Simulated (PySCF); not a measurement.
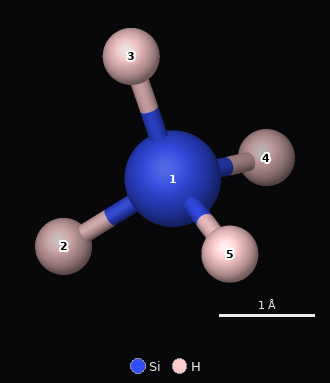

**Figure 1.** The input geometry (ball-and-stick view, seen at a tilt; atoms are numbered from 1 in the order of the input). Bond lengths as drawn: H–Si 1.46 Å.

# Run report: SiH₄, geometry relaxation

SiH₄ (silane), computed with PBE0-D3(BJ)/def2-SVP geometry optimisation, gas phase (PySCF 2.14.0).

What the program printed:
```
step   0  E = -291.65283574  max force = 0.012124
step   1  E = -291.65431748  max force = 0.000241
step   2  E = -291.65431813  max force = 0.000018
optimisation converged
```

Trajectory as extended XYZ (Å, eV, eV/Å), 3 frames, from step=0 to step=2:
```
5
Properties=species:S:1:pos:R:3:forces:R:3 step=0 energy=-7936.27790
Si    0.0035    0.0011   -0.0069    0.0010  -0.0012   0.0007
H    -0.1802    1.2035   -0.8157   -0.0805   0.5277  -0.3552
H    -0.7165    0.1493    1.2553   -0.3154   0.0654   0.5535
H     1.4260   -0.1915    0.2636    0.6234  -0.0843   0.1178
H    -0.5156   -1.1567   -0.7307   -0.2285  -0.5076  -0.3168
5
Properties=species:S:1:pos:R:3:forces:R:3 step=1 energy=-7936.31822
Si    0.0034    0.0011   -0.0069   -0.0001   0.0003  -0.0002
H    -0.1845    1.2302   -0.8344    0.0016  -0.0107   0.0069
H    -0.7317    0.1537    1.2842    0.0069  -0.0009  -0.0107
H     1.4580   -0.1964    0.2685   -0.0124   0.0012  -0.0028
H    -0.5288   -1.1828   -0.7458    0.0041   0.0100   0.0069
5
Properties=species:S:1:pos:R:3:forces:R:3 step=2 energy=-7936.31823
Si    0.0034    0.0011   -0.0069    0.0000   0.0000   0.0000
H    -0.1844    1.2294   -0.8345    0.0001  -0.0008   0.0003
H    -0.7302    0.1547    1.2842    0.0009   0.0004  -0.0005
H     1.4575   -0.1970    0.2672   -0.0008  -0.0002  -0.0007
H    -0.5299   -1.1824   -0.7444   -0.0003   0.0007   0.0009
```

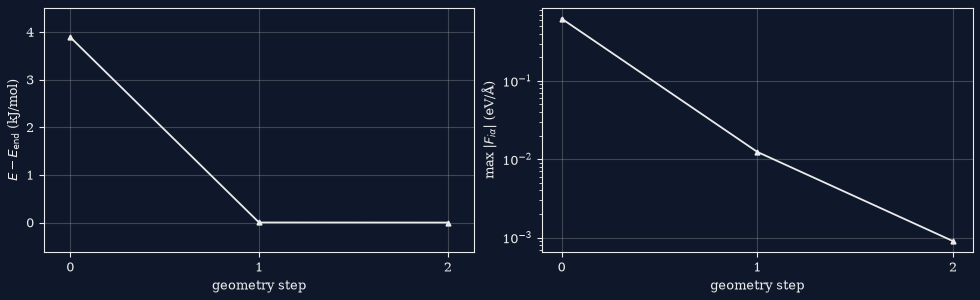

**Figure 2.** Progress of the relaxation, step by step (steps are counted from 0).

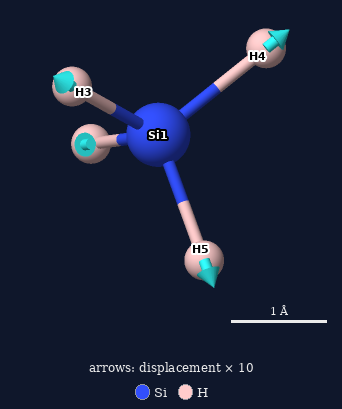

**Figure 3.** The starting structure with the displacements as teal arrows, magnified 10 times (ball-and-stick view, seen at a tilt). The two geometries are laid on each other by the best rigid fit. The largest moves after the best rigid fit, 0.032 Å, are those of H2, H3, H4 and H5. Si stays in place. Among the contacts that change: Si1–H2 1.461 → 1.493 Å. Over 2 geometry steps the energy falls by 3.89 kJ/mol. The largest force component goes from 0.62 to 0.0009 eV/Å. (Atoms are counted from 1 in the order of the input.)

The run was set up as follows.

The input:
```
{"job": {"xc": "PBE0", "basis": "def2-SVP", "d3": "d3bj", "grid": 1, "kind": "geom"}, "charge": 0, "multiplicity": 1}
Si     0.003497     0.001148    -0.006926
H     -0.180222     1.203474    -0.815741
H     -0.716466     0.149267     1.255352
H      1.426005    -0.191517     0.263611
H     -0.515570    -1.156667    -0.730666
```

The first line tells a small driver script what to run in PySCF; the rest is the geometry in Å.

Run as:
```bash
OMP_NUM_THREADS=1 python <driver script> task.json out
```

Key numbers:

| quantity | value |
| --- | --- |
| outcome | converged |
| total energy | −291.654318 hartree |
| dipole moment | 0.00 D |
| point group | Td |
| hardware | 1 CPU thread, shared host |
| wall time | 1.1 s |
| peak memory | 0.24 GiB |

Hardware used: one thread of Arm Neoverse V1. The machine was shared with other jobs.
